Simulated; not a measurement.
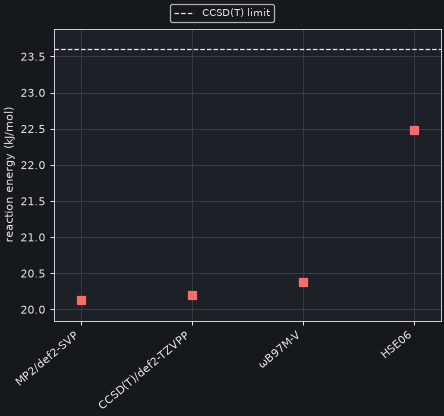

Electronic reaction energy of AlSiNH₄Se ([SeH][SiH]1[NH][AlH]1) + GeHClF₂ ([F][GeH]([F])[Cl]) → GeHSeClF₂ ([F][Ge]([F])([Cl])[SeH]) + AlSiNH₄ ([NH]1[AlH][SiH2]1) (SMILES in brackets) at several levels (functionals in def2-TZVPP unless a basis is named), isolated molecules at PBE0-D4 triple-zeta geometries, minima by their frequencies, no zero-point or thermal terms. The line is frozen-core CCSD(T) at the basis limit (MP2 extrapolated from triple and quadruple zeta, plus CCSD(T) less MP2 in a smaller set). No dispersion term is added to HSE06. The distance of MP2/def2-SVP and CCSD(T)/def2-TZVPP to the limit includes basis error.

Which level comes closest to the line (CCSD(T) limit), and which misses most?

Closest HSE06 (22.5 kJ/mol), against 23.6 kJ/mol; farthest MP2/def2-SVP (20.1 kJ/mol).

What do zero-point energy and temperature add?

Zero-point change −1.7 kJ/mol; at 298.15 K and 1 bar the CCSD(T) limit plus thermal terms gives an enthalpy of reaction of 22.8 and a free energy of 22.5 kJ/mol (harmonic PBE0-D4 modes, ideal gas).

Caveats: no scalar relativity up to krypton; outer-core shells are correlated without core-valence functions, which makes the correlated values less sure.
